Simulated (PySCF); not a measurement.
# TbF3: ligand-field states

Aim: compute the ligand-field states of TbF3.

Programs: PySCF 2.14.0, with routines of our own; each step states its level. All values are computed. Atoms count from 0.

## (1) The system as given

4 atoms, charge 0, states of the metal's open shell are computed; geometry from: model geometry, bond lengths from ionic radii.

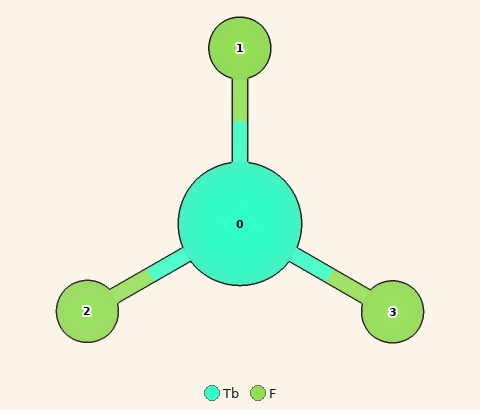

The starting geometry (terbium teal, fluorine green); sticks join atoms by distance alone.

## (2) Ligand-field states: state-averaged CASSCF

Job settings and geometry (Å):

```
{"job": {"kind": "lf", "basis": {"metal": "x2c-TZVPall", "ligand": "x2c-SVPall"}, "nevpt": false, "roots": {"7": 7, "5": 140, "3": 113, "1": 123}}, "charge": 0, "metal": "Tb", "open_shell": "f8"}
Tb     0.000000     0.000000     0.000000
F      2.043000     0.000000     0.000000
F     -1.021500     1.769290     0.000000
F     -1.021500    -1.769290     0.000000
```

Level: state-averaged CASSCF of the metal f shell, state-interaction spin-orbit coupling.

Launch:

```
$ OMP_NUM_THREADS=1 python lf_run.py task.json out
```

This one command runs all jobs of the session in turn.

Output:

```text
basis functions 146, electrons 92, active (8e, 7o)
stage 1: DIIS on the effective Fock matrix, level shift 0.30
cycle   1  E = -11983.1808766864  dE = -1.198e+04  max|g| = 4.838e+00
cycle   2  E = -11961.6182615215  dE =  2.156e+01  max|g| = 8.271e+00
cycle   3  E = -11936.6409627613  dE =  2.498e+01  max|g| = 1.025e+01
cycle   4  E = -12001.8009875183  dE = -6.516e+01  max|g| = 1.258e+00
cycle   5  E = -12003.0864793867  dE = -1.285e+00  max|g| = 3.277e-01
cycle   6  E = -12003.0622785158  dE =  2.420e-02  max|g| = 3.425e-01
cycle   7  E = -12003.2379601493  dE = -1.757e-01  max|g| = 1.543e-01
cycle   8  E = -12003.2927575849  dE = -5.480e-02  max|g| = 1.384e-01
cycle   9  E = -12003.2158511912  dE =  7.691e-02  max|g| = 1.765e-01
cycle  10  E = -12002.6698969825  dE =  5.460e-01  max|g| = 7.889e-01
cycle  11  E = -12000.9048438944  dE =  1.765e+00  max|g| = 1.882e+00
cycle  12  E = -11998.1582070451  dE =  2.747e+00  max|g| = 2.612e+00
cycle  13  E = -11994.6326216492  dE =  3.526e+00  max|g| = 2.853e+00
cycle  14  E = -11990.8972252782  dE =  3.735e+00  max|g| = 3.821e+00
cycle  15  E = -11988.1535321164  dE =  2.744e+00  max|g| = 3.954e+00
stage 2: quasi-Newton rotations from the point of smallest gradient
cycle  17  E = -12003.2958757395  dE = -3.118e-03  max|g| = 1.526e-01
cycle  18  E = -12003.3062556820  dE = -1.038e-02  max|g| = 9.921e-03
cycle  19  E = -12003.3063372591  dE = -8.158e-05  max|g| = 2.967e-03
cycle  20  E = -12003.3063499544  dE = -1.270e-05  max|g| = 1.198e-03
cycle  21  E = -12003.3063515223  dE = -1.568e-06  max|g| = 4.227e-04
cycle  22  E = -12003.3063517029  dE = -1.806e-07  max|g| = 8.115e-05
cycle  23  E = -12003.3063517253  dE = -2.238e-08  max|g| = 1.962e-05
cycle  24  E = -12003.3063517268  dE = -1.448e-09  max|g| = 1.286e-05
cycle  25  E = -12003.3063517269  dE = -1.855e-10  max|g| = 2.981e-06
converged average energy = -12003.3063517269

 mult deg   label        CASSCF/cm-1   NEVPT2/cm-1
   7   1   7A2'                0.0
   7   2   7E''              282.2
   7   2   7E'               658.7
   7   1   7A2''            2318.3
   7   1   7A1''            2458.7
   5   1   5A1'            25531.8
   5   2   5E''            25778.3
   5   2   5E'             26439.2
   5   1   5A1'            29388.7
   5   2   5E''            29402.2
   5   2   5E'             29431.8
   5   1   5A2''           29456.9
   5   1   5A1''           29523.1
   5   2   5E'             29535.0
   5   2   5E'             29587.8
   5   2   5E''            29701.1
   5   1   5A1'            29793.5
   5   2   5E''            29803.4
   5   1   5A2'            29807.0
   5   2   5E''            30627.2
   5   1   5A1'            30662.8
   5   2   5E'             30681.9
   5   1   5A2''           30924.6
   5   1   5A1''           30994.6
   5   2   5E'             31567.8
   5   1   5A2''           35362.6
   5   2   5E'             35366.0
   5   1   5A1''           35443.4
   5   2   5E'             35533.0
   5   1   5A2'            35564.2
   5   2   5E''            35564.3
   5   2   5E''            35800.9
   5   1   5A2'            39973.9
   5   1   5A1'            40002.2
   5   1   5A2'            40151.6
   5   2   5E''            40279.6
   5   2   5E''            40391.9
   5   2   5E'             40456.0
   5   1   5A2''           40506.3
   5   2   5E'             40627.6
   5   1   5A1''           40641.8
   5   2   5E'             40862.3
   5   2   5E''            40925.0
   5   1   5A1'            40962.7
   5   1   5A2''           41644.3
   5   1   5A1''           41695.5
   5   1   5A2'            45654.5
   5   2   5E''            45690.4
   5   2   5E'             45780.3
   5   1   5A2''           45852.5
   5   1   5A1''           45977.3
   5   2   5E'             46023.1
   5   2   5E''            46095.6
   5   1   5A1'            46250.4
   5   1   5A2'            46258.9
   5   2   5E''            46651.9
   3   1   3A2'            47051.5
   3   2   3E''            47142.3
   3   2   3E'             47876.1
   3   2   3E''            47903.9

spin-orbit levels / cm-1
      0.00  x1  7A2' 0.46 7E'' 0.45 7E' 0.06
     31.97  x2  7E'' 0.46 7A2' 0.42 7E' 0.08
    130.51  x2  7E'' 0.48 7A2' 0.31 7E' 0.16
    303.38  x1  7E'' 0.48 7E' 0.31 7A2' 0.15
    306.70  x1  7E'' 0.48 7E' 0.31 7A2' 0.15
    578.40  x2  7E' 0.53 7E'' 0.37 7A2'' 0.03
   1014.72  x2  7E' 0.80 7A2'' 0.09 7A1'' 0.08
   2180.46  x1  7A2'' 0.50 7A1'' 0.46 5E' 0.03
   2180.74  x1  7A2'' 0.50 7A1'' 0.47 5E' 0.03
   2283.49  x1  7E'' 0.66 7E' 0.30
   2294.30  x2  7E'' 0.54 7E' 0.32 7A2' 0.10
   2340.30  x2  7E' 0.35 7A2' 0.33 7E'' 0.26
   2461.62  x1  7A2' 0.53 7E' 0.35 7A2'' 0.08
   2471.58  x1  7A2' 0.53 7E' 0.35 7A1'' 0.07
   2842.16  x2  7E'' 0.57 7E' 0.24 7A2'' 0.08
   3665.17  x2  7A2'' 0.43 7A1'' 0.36 7E' 0.18
   3719.56  x1  7E' 0.59 7A2' 0.28 7E'' 0.07
   3764.76  x2  7E' 0.49 7E'' 0.25 7A2' 0.19
   3878.05  x2  7E'' 0.65 7E' 0.23 7A2'' 0.04
   3959.16  x1  7E'' 0.43 7A2' 0.28 7A2'' 0.14
   3978.43  x1  7E'' 0.43 7A2' 0.28 7A1'' 0.13
   4692.86  x2  7A2'' 0.42 7A1'' 0.32 7E' 0.19
   4841.76  x2  7E'' 0.51 7A2' 0.31 7A1'' 0.07
   4906.57  x2  7E' 0.49 7E'' 0.30 7A2' 0.11
   4937.58  x1  7E' 0.60 7E'' 0.30 7A1'' 0.03
   5482.27  x1  7A2'' 0.72 7E' 0.20 7E'' 0.04
   5556.20  x2  7E' 0.43 7E'' 0.36 7A2' 0.15
   5565.62  x1  7E'' 0.44 7E' 0.25 7A2' 0.22
   5588.08  x1  7A1'' 0.75 7E' 0.18 7E'' 0.03
   6242.48  x2  7A1'' 0.41 7A2'' 0.35 7E' 0.16
```

It took 35 s on 1 thread of Arm Neoverse V1, shared host; peak memory 0.68 GiB.

Warnings kept with the result: spin Hamiltonian not valid, low-lying orbital states.

From this job:

```
             quantity      value
spin-orbit constant ζ  1731 cm⁻¹
```

Powder susceptibility:

```
T (K)  χT (cm³ K/mol)  μ(eff)
    2           1.025    2.86
    5           2.561    4.53
   10           4.994    6.32
   20           7.994    8.00
   30           9.201    8.58
   50          10.172    9.02
   75          10.687    9.24
  100          10.954    9.36
  150          11.227    9.47
  200          11.365    9.53
  250          11.447    9.57
  300          11.501    9.59
```

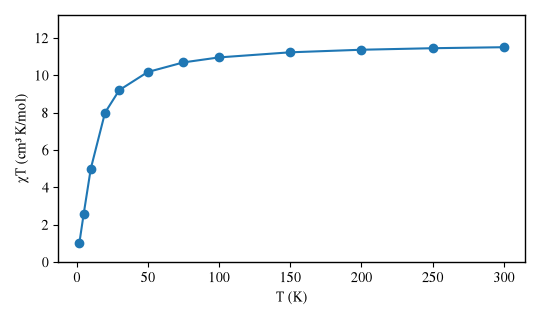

χT against temperature.

## (3) Ligand-field states: state-averaged CASSCF (basis ANO-RCC-MB)

Job settings and geometry (Å):

```
{"job": {"kind": "lf", "basis": "ANO-RCC-MB", "nevpt": false, "roots": {"7": 7, "5": 140, "3": 113, "1": 123}}, "charge": 0, "metal": "Tb", "open_shell": "f8"}
Tb     0.000000     0.000000     0.000000
F      2.043000     0.000000     0.000000
F     -1.021500     1.769290     0.000000
F     -1.021500    -1.769290     0.000000
```

With the program's defaults for keys left out, this is: state-averaged CASSCF of the metal f shell, state-interaction spin-orbit coupling.

Output:

```text
basis functions 58, electrons 92, active (8e, 7o)
stage 1: DIIS on the effective Fock matrix, level shift 0.30
cycle   1  E = -12001.0137976402  dE = -1.200e+04  max|g| = 2.508e+00
cycle   2  E = -12003.0318511588  dE = -2.018e+00  max|g| = 4.378e-01
cycle   3  E = -12002.9132095869  dE =  1.186e-01  max|g| = 3.963e-01
cycle   4  E = -12000.8933869633  dE =  2.020e+00  max|g| = 1.629e+00
cycle   5  E = -11999.8298037907  dE =  1.064e+00  max|g| = 1.997e+00
cycle   6  E = -11999.5865360050  dE =  2.433e-01  max|g| = 2.068e+00
cycle   7  E = -12000.3496017019  dE = -7.631e-01  max|g| = 1.799e+00
cycle   8  E = -12001.6887732374  dE = -1.339e+00  max|g| = 1.228e+00
cycle   9  E = -12003.1202804924  dE = -1.432e+00  max|g| = 1.565e-01
cycle  10  E = -12003.0507630528  dE =  6.952e-02  max|g| = 1.675e-01
cycle  11  E = -12003.1219092713  dE = -7.115e-02  max|g| = 1.296e-01
cycle  12  E = -12003.0246388188  dE =  9.727e-02  max|g| = 2.788e-01
cycle  13  E = -12002.1739549147  dE =  8.507e-01  max|g| = 1.030e+00
cycle  14  E = -11999.5986520866  dE =  2.575e+00  max|g| = 2.106e+00
cycle  15  E = -11996.8618899329  dE =  2.737e+00  max|g| = 2.718e+00
stage 2: quasi-Newton rotations from the point of smallest gradient
cycle  17  E = -12003.1483986737  dE = -2.649e-02  max|g| = 5.279e-02
cycle  18  E = -12003.1504179856  dE = -2.019e-03  max|g| = 4.652e-03
cycle  19  E = -12003.1504566998  dE = -3.871e-05  max|g| = 1.185e-03
cycle  20  E = -12003.1504597205  dE = -3.021e-06  max|g| = 3.016e-04
cycle  21  E = -12003.1504598158  dE = -9.527e-08  max|g| = 6.854e-05
cycle  22  E = -12003.1504598232  dE = -7.394e-09  max|g| = 1.717e-05
cycle  23  E = -12003.1504598236  dE = -4.184e-10  max|g| = 4.167e-06
converged average energy = -12003.1504598236

 mult deg   label        CASSCF/cm-1   NEVPT2/cm-1
   7   1   7A2'                0.0
   7   2   7E''              262.6
   7   2   7E'               616.4
   7   1   7A2''            2175.5
   7   1   7A1''            2411.2
   5   1   5A1'            24228.9
   5   2   5E''            24463.7
   5   2   5E'             25100.5
   5   1   5A1'            28083.5
   5   2   5E''            28096.7
   5   2   5E'             28120.2
   5   1   5A2''           28132.5
   5   2   5E'             28163.9
   5   1   5A1''           28226.4
   5   2   5E'             28279.0
   5   2   5E''            28378.0
   5   2   5E''            28449.9
   5   1   5A1'            28450.0
   5   1   5A2'            28476.8
   5   2   5E''            29197.1
   5   2   5E'             29236.0
   5   1   5A1'            29244.0
   5   1   5A2''           29465.8
   5   1   5A1''           29552.1
   5   2   5E'             30117.0
   5   2   5E'             33937.5
   5   1   5A2''           33951.2
   5   1   5A1''           34050.8
   5   2   5E'             34146.0
   5   1   5A2'            34173.4
   5   2   5E''            34175.0
   5   2   5E''            34380.0
   5   1   5A2'            38293.7
   5   1   5A1'            38329.2
   5   1   5A2'            38514.2
   5   2   5E''            38635.8
   5   2   5E''            38750.6
   5   2   5E'             38799.0
   5   1   5A2''           38832.2
   5   2   5E'             38977.6
   5   1   5A1''           39013.7
   5   2   5E'             39217.1
   5   2   5E''            39280.2
   5   1   5A1'            39312.9
   5   1   5A2''           39985.6
   5   1   5A1''           40043.3
   5   1   5A2'            43860.9
   5   2   5E''            43891.1
   5   2   5E'             43966.4
   5   1   5A2''           44022.2
   5   1   5A1''           44192.5
   5   2   5E'             44216.9
   5   2   5E''            44265.1
   5   1   5A1'            44405.1
   5   1   5A2'            44420.6
   3   1   3A2'            44568.0
   3   2   3E''            44657.4
   5   2   5E''            44823.4
   3   2   3E'             45648.0
   3   2   3E''            45696.9

spin-orbit levels / cm-1
      0.00  x1  7A2' 0.46 7E'' 0.45 7E' 0.06
     30.24  x2  7E'' 0.46 7A2' 0.42 7E' 0.08
    123.59  x2  7E'' 0.48 7A2' 0.31 7E' 0.16
    286.66  x1  7E'' 0.48 7E' 0.31 7A2' 0.15
    292.24  x1  7E'' 0.48 7E' 0.31 7A2' 0.15
    550.66  x2  7E' 0.53 7E'' 0.37 7A2'' 0.03
    971.27  x2  7E' 0.80 7A2'' 0.09 7A1'' 0.08
   2109.73  x1  7A2'' 0.51 7A1'' 0.45 5E' 0.03
   2110.49  x1  7A2'' 0.51 7A1'' 0.46 5E' 0.03
   2215.39  x1  7E'' 0.66 7E' 0.30
   2225.87  x2  7E'' 0.54 7E' 0.32 7A2' 0.10
   2271.76  x2  7E' 0.35 7A2' 0.33 7E'' 0.26
   2386.70  x1  7A2' 0.53 7E' 0.35 7A2'' 0.08
   2403.32  x1  7A2' 0.53 7E' 0.36 7A1'' 0.07
   2752.84  x2  7E'' 0.57 7E' 0.24 7A2'' 0.08
   3544.21  x2  7A2'' 0.45 7A1'' 0.32 7E' 0.18
   3600.02  x1  7E' 0.59 7A2' 0.28 7E'' 0.07
   3646.26  x2  7E' 0.48 7E'' 0.24 7A2' 0.18
   3753.15  x2  7E'' 0.64 7E' 0.23 7A2'' 0.05
   3829.32  x1  7E'' 0.42 7A2' 0.29 7A2'' 0.15
   3861.47  x1  7E'' 0.43 7A2' 0.28 7E' 0.13
   4532.43  x2  7A2'' 0.44 7A1'' 0.29 7E' 0.19
   4693.95  x2  7E'' 0.50 7A2' 0.30 7A1'' 0.09
   4745.68  x2  7E' 0.49 7E'' 0.30 7A2' 0.10
   4772.64  x1  7E' 0.60 7E'' 0.30 7A1'' 0.03
   5261.27  x1  7A2'' 0.71 7E' 0.20 7E'' 0.04
   5373.09  x2  7E' 0.42 7E'' 0.36 7A2' 0.15
   5386.31  x1  7E'' 0.44 7E' 0.25 7A2' 0.22
   5438.97  x1  7A1'' 0.75 7E' 0.17 7E'' 0.03
   6032.34  x2  7A1'' 0.44 7A2'' 0.33 7E' 0.16
```

Run time: 27 s. Hardware: 1 thread of Arm Neoverse V1, shared host; peak memory 0.61 GiB.

Warnings kept with the result: spin Hamiltonian not valid, low-lying orbital states.

From this job:

```
             quantity      value
spin-orbit constant ζ  1675 cm⁻¹
```

Powder susceptibility:

```
T (K)  χT (cm³ K/mol)  μ(eff)
    2           1.082    2.94
   20           8.181    8.09
  100          10.985    9.37
  300          11.502    9.59
```

## (4) Ligand-field states: state-averaged CASSCF (avg hs)

Job settings and geometry (Å):

```
{"job": {"kind": "lf", "basis": {"metal": "x2c-TZVPall", "ligand": "x2c-SVPall"}, "nevpt": false, "roots": {"7": 7, "5": 140, "3": 113, "1": 123}, "avg": "hs"}, "charge": 0, "metal": "Tb", "open_shell": "f8"}
Tb     0.000000     0.000000     0.000000
F      2.043000     0.000000     0.000000
F     -1.021500     1.769290     0.000000
F     -1.021500    -1.769290     0.000000
```

Method: state-averaged CASSCF of the metal f shell, state-interaction spin-orbit coupling.

Output:

```text
basis functions 146, electrons 92, active (8e, 7o)
stage 1: DIIS on the effective Fock matrix, level shift 0.30
cycle   1  E = -11983.3554585280  dE = -1.198e+04  max|g| = 4.838e+00
cycle   2  E = -11962.1463143904  dE =  2.121e+01  max|g| = 8.265e+00
cycle   3  E = -11937.6175448183  dE =  2.453e+01  max|g| = 1.016e+01
cycle   4  E = -12002.0534242742  dE = -6.444e+01  max|g| = 1.278e+00
cycle   5  E = -12002.9017718071  dE = -8.483e-01  max|g| = 9.783e-01
cycle   6  E = -12003.4446501753  dE = -5.429e-01  max|g| = 2.824e-01
cycle   7  E = -12003.5666103199  dE = -1.220e-01  max|g| = 2.125e-01
cycle   8  E = -12003.6408148562  dE = -7.420e-02  max|g| = 1.796e-01
cycle   9  E = -12003.6459679443  dE = -5.153e-03  max|g| = 1.170e-01
cycle  10  E = -12003.2612876025  dE =  3.847e-01  max|g| = 5.932e-01
cycle  11  E = -12001.1958219605  dE =  2.065e+00  max|g| = 1.651e+00
cycle  12  E = -11996.3390704573  dE =  4.857e+00  max|g| = 2.889e+00
cycle  13  E = -11991.8814903449  dE =  4.458e+00  max|g| = 3.362e+00
cycle  14  E = -11989.4129528796  dE =  2.469e+00  max|g| = 3.865e+00
cycle  15  E = -11988.1673652473  dE =  1.246e+00  max|g| = 4.086e+00
stage 2: quasi-Newton rotations from the point of smallest gradient
cycle  17  E = -12003.6586003181  dE = -1.263e-02  max|g| = 1.126e-01
cycle  18  E = -12003.6637857689  dE = -5.185e-03  max|g| = 1.851e-02
cycle  19  E = -12003.6639145929  dE = -1.288e-04  max|g| = 1.637e-03
cycle  20  E = -12003.6639252191  dE = -1.063e-05  max|g| = 7.462e-04
cycle  21  E = -12003.6639265951  dE = -1.376e-06  max|g| = 3.746e-04
cycle  22  E = -12003.6639268140  dE = -2.189e-07  max|g| = 1.149e-04
cycle  23  E = -12003.6639268460  dE = -3.200e-08  max|g| = 3.759e-05
cycle  24  E = -12003.6639268506  dE = -4.580e-09  max|g| = 1.089e-05
cycle  25  E = -12003.6639268510  dE = -3.729e-10  max|g| = 4.152e-06
converged average energy = -12003.6639268510

 mult deg   label        CASSCF/cm-1   NEVPT2/cm-1
   7   1   7A2'                0.0
   7   2   7E''              291.9
   7   2   7E'               669.9
   7   1   7A2''            2308.1
   7   1   7A1''            2470.9
   5   1   5A1'            25912.8
   5   2   5E''            26157.6
   5   2   5E'             26804.1
   5   1   5A1'            29813.0
   5   2   5E''            29825.7
   5   2   5E'             29853.4
   5   1   5A2''           29876.2
   5   3   5L              29943.3
   5   2   5E'             30004.2
   5   2   5E''            30113.8
   5   1   5A1'            30204.3
   5   2   5E''            30212.2
   5   1   5A2'            30216.2
   5   2   5E''            31062.1
   5   1   5A1'            31095.3
   5   2   5E'             31119.2
   5   1   5A2''           31365.8
   5   1   5A1''           31430.0
   5   2   5E'             32003.2
   5   1   5A2''           35863.6
   5   2   5E'             35868.7
   5   1   5A1''           35938.3
   5   2   5E'             36024.2
   5   1   5A2'            36051.9
   5   2   5E''            36053.3
   5   2   5E''            36297.5
   5   1   5A2'            40542.1
   5   1   5A1'            40564.1
   5   1   5A2'            40719.4
   5   2   5E''            40848.2
   5   2   5E''            40949.3
   5   2   5E'             41015.8
   5   1   5A2''           41067.8
   5   2   5E'             41194.0
   5   1   5A1''           41200.7
   5   2   5E'             41420.7
   5   2   5E''            41483.5
   5   1   5A1'            41522.3
   5   1   5A2''           42196.3
   5   1   5A1''           42242.5
   5   1   5A2'            46285.7
   5   2   5E''            46322.0
   5   2   5E'             46412.5
   5   1   5A2''           46485.2
   5   1   5A1''           46606.3
   5   2   5E'             46652.8
   5   2   5E''            46726.0
   5   1   5A1'            46881.1
   5   1   5A2'            46888.9
   5   2   5E''            47281.3
   3   1   3A2'            47735.8
   3   2   3E''            47823.5
   3   2   3E'             48551.4
   3   2   3E''            48576.7
   3   1   3A2''           48675.0

spin-orbit levels / cm-1
      0.00  x1  7A2' 0.46 7E'' 0.45 7E' 0.06
     32.50  x2  7E'' 0.46 7A2' 0.42 7E' 0.08
    132.55  x2  7E'' 0.48 7A2' 0.31 7E' 0.16
    307.30  x1  7E'' 0.48 7E' 0.31 7A2' 0.15
    311.19  x1  7E'' 0.48 7E' 0.31 7A2' 0.15
    584.69  x2  7E' 0.53 7E'' 0.37 7A2'' 0.03
   1021.43  x2  7E' 0.79 7A2'' 0.09 7A1'' 0.08
   2175.81  x1  7A2'' 0.50 7A1'' 0.46 5E' 0.03
   2176.09  x1  7A2'' 0.50 7A1'' 0.47 5E' 0.03
   2311.36  x1  7E'' 0.66 7E' 0.30
   2321.38  x2  7E'' 0.54 7E' 0.32 7A2' 0.10
   2365.71  x2  7E' 0.35 7A2' 0.33 7E'' 0.25
   2485.42  x1  7A2' 0.53 7E' 0.35 7A2'' 0.08
   2497.13  x1  7A2' 0.53 7E' 0.35 7A1'' 0.07
   2872.53  x2  7E'' 0.57 7E' 0.24 7A2'' 0.09
   3682.54  x2  7A2'' 0.43 7A1'' 0.36 7E' 0.18
   3762.35  x1  7E' 0.59 7A2' 0.28 7E'' 0.07
   3808.61  x2  7E' 0.49 7E'' 0.25 7A2' 0.19
   3923.51  x2  7E'' 0.65 7E' 0.23 7A2'' 0.04
   4000.72  x1  7E'' 0.42 7A2' 0.28 7A2'' 0.15
   4023.61  x1  7E'' 0.43 7A2' 0.28 7A1'' 0.13
   4724.32  x2  7A2'' 0.42 7A1'' 0.31 7E' 0.20
   4897.78  x2  7E'' 0.51 7A2' 0.31 7A1'' 0.07
   4964.09  x2  7E' 0.49 7E'' 0.30 7A2' 0.11
   4996.16  x1  7E' 0.60 7E'' 0.30 7A1'' 0.03
   5517.21  x1  7A2'' 0.71 7E' 0.20 7E'' 0.04
   5622.91  x2  7E' 0.43 7E'' 0.36 7A2' 0.15
   5631.49  x1  7E'' 0.44 7E' 0.25 7A2' 0.22
   5639.06  x1  7A1'' 0.74 7E' 0.18 7E'' 0.03
   6293.51  x2  7A1'' 0.42 7A2'' 0.35 7E' 0.16
```

Run time: 27 s. Hardware: 1 thread of Arm Neoverse V1, shared host; peak memory 0.68 GiB.

Warnings kept with the result: spin Hamiltonian not valid, low-lying orbital states.

From this job:

```
             quantity      value
spin-orbit constant ζ  1751 cm⁻¹
```

Powder susceptibility:

```
T (K)  χT (cm³ K/mol)  μ(eff)
    2           1.008    2.84
   20           7.940    7.97
  100          10.949    9.36
  300          11.505    9.59
```

(Part 1 of 2 ends here.)
